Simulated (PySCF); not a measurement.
# C₅H₄O: what the fields show

Input file:

```
{"job": {"kind": "nmr", "xc": "PBE0", "basis": "pcSseg-1"}, "charge": 0, "multiplicity": 1}
C     -1.806363     0.386314    -0.284787
C     -0.880479    -0.540445    -0.044015
C      0.499819    -0.204924     0.089716
C      1.761952    -0.664214     0.311598
C      1.586815     0.734614     0.104831
O      2.014323     1.846063     0.013214
H     -1.537227     1.424895    -0.385783
H     -2.848367     0.135697    -0.387223
H     -1.143190    -1.586918     0.058911
H      2.361599    -1.526428     0.501009
```

Run with:

```sh
OMP_NUM_THREADS=1 python probes_run.py task.json out
```

Geometry: GFN2-xTB.

Method: PySCF, PBE0/pcSseg-1, SCF density, gas phase, non-relativistic.

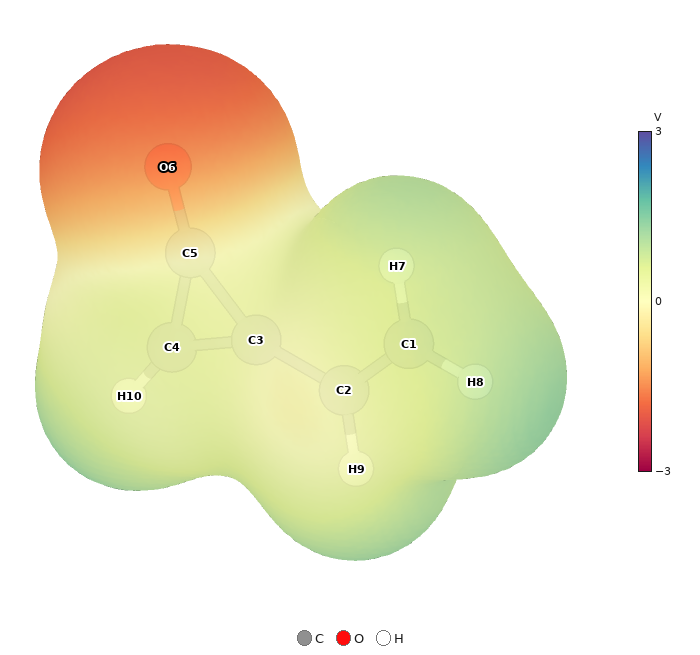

Figure 1. The molecular electrostatic potential painted on the density surface at 0.002 e/bohr³, seen at a tilt; the colour scale runs from red (negative) to blue (positive).

Question: Describe the electrostatic potential map.

Answer: The most negative region (about −2.0 V) lies over O6, the most positive (about +1.5 V) over H10. O6 is a likely acceptor of a hydrogen bond.

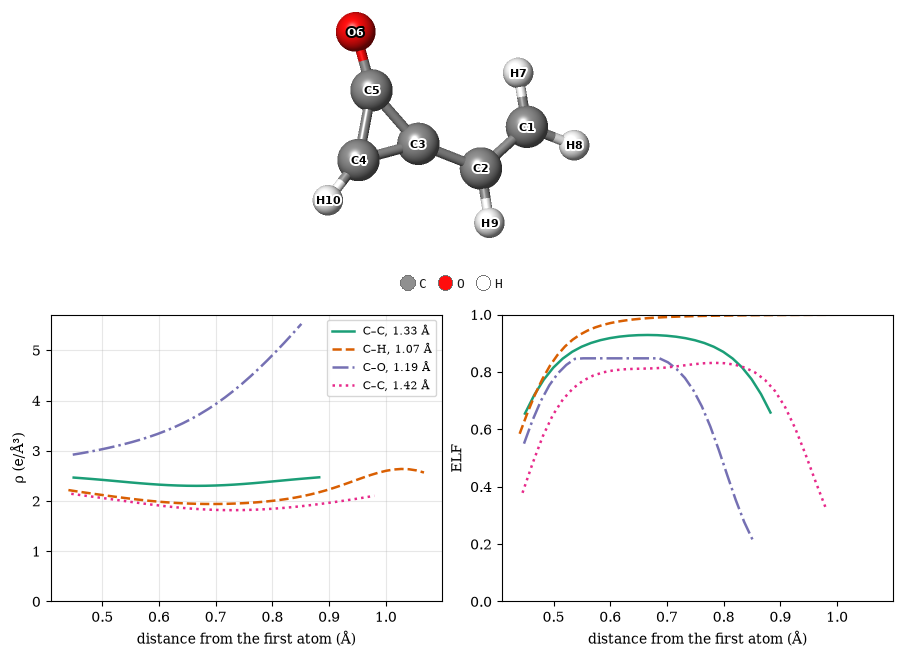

Figure 2. Total electron density and electron localisation function along straight lines between neighbouring atoms. The curves leave out the atomic cores. The structure is drawn too.

Question: Compare the contacts.

Answer: C–C (1.33 Å): the density is about 2.3 e/Å³ at the midpoint; the ELF peaks at about 0.95 between the atoms (a multiple bond).
C–H (1.07 Å): ρ is about 2.1 e/Å³ halfway; the ELF climbs to about 1 towards the hydrogen, as it does in any bond to H; an ordinary covalent bond to hydrogen.
C–O (1.19 Å): ρ at the midpoint is about 3.3 e/Å³; the ELF peaks at about 0.85 between the atoms; a multiple bond.
C–C (1.42 Å): the density is about 1.8 e/Å³ at the midpoint; the ELF peaks at about 0.85 between the atoms; a covalent bond.

The PBE0/pcSseg-1 NMR shielding run behind this (10 atoms in its input) took 14 s of wall time on one thread of Arm Neoverse V1, with a peak memory of 0.53 GiB. The host was shared with other jobs, which can slow a run.
